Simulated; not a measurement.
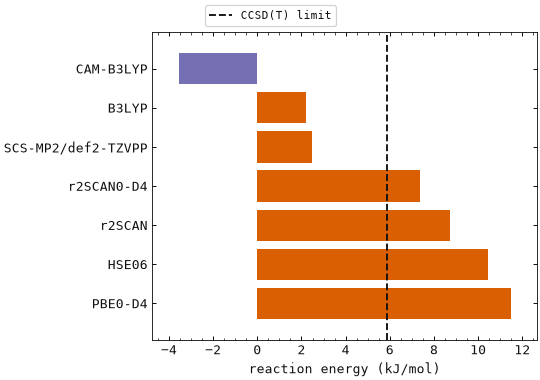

Electronic reaction energy of BSiNH₄S (S[SiH]1BN1) + NH₃ (N) → BSiN₂H₅ (N[SiH]1BN1) + H₂S (S) (SMILES in brackets) at several levels (functionals in def2-TZVPP unless a basis is named), isolated molecules at PBE0-D4 triple-zeta geometries, minima by their frequencies, no zero-point or thermal terms. The line is frozen-core CCSD(T) at the basis limit (MP2 extrapolated from triple and quadruple zeta, plus CCSD(T) less MP2 in a smaller set). No dispersion term is added to CAM-B3LYP, B3LYP, r2SCAN and HSE06. The distance of SCS-MP2/def2-TZVPP to the limit includes basis error.

### What range do the values span, the line included?

From −3.6 kJ/mol (CAM-B3LYP) to 11.5 kJ/mol (PBE0-D4).

### Give the values.

```csv
level,kJ/mol,less CCSD(T) limit
CAM-B3LYP,−3.6,−9.4
B3LYP,2.2,−3.7
SCS-MP2/def2-TZVPP,2.5,−3.4
r2SCAN0-D4,7.4,1.5
r2SCAN,8.7,2.8
HSE06,10.4,4.6
PBE0-D4,11.5,5.6
CCSD(T) limit,5.9,0.0
```
